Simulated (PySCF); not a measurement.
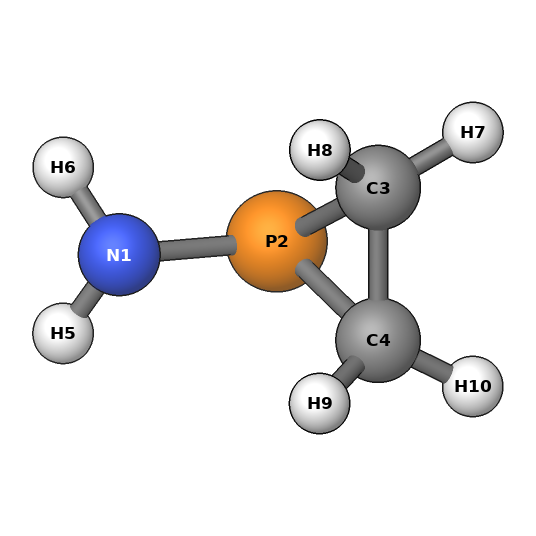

The geometry was computed by an optimisation with GFN2-xTB. No frequency run is at hand to confirm it as a minimum. Properties computed with B3LYP/pcJ-1 indirect spin-spin coupling, non-relativistic, gas phase (PySCF 2.14.0). Isotopes: 13C, 1H, 15N, 31P.

Give the spin–spin coupling constants of these pairs, with the number of bonds between them: N1/H5, P2/C3, N1/C4, N1/C3, P2/H10, P2/H6, P2/H5, P2/H8, N1/H8, N1/H9.

```
   pair  bonds apart  J (Hz)
 N1, H5            1   −66.9
 P2, C3            1   −51.0
 N1, C4            2    −3.2
 N1, C3            2    −3.2
P2, H10            2    25.1
 P2, H6            2    16.4
 P2, H5            2    16.6
 P2, H8            2     1.7
 N1, H8            3    −3.6
 N1, H9            3    −3.6
```

The geometry is semi-empirical. Around P such bond lengths and angles can be off by a tenth of an ångström or more and by several degrees, and values that hang on the shape move with them.

Cost: the B3LYP/pcJ-1 indirect spin-spin coupling run behind this (10 atoms in its input) took 6.8 s of wall time on one thread (processor not recorded).
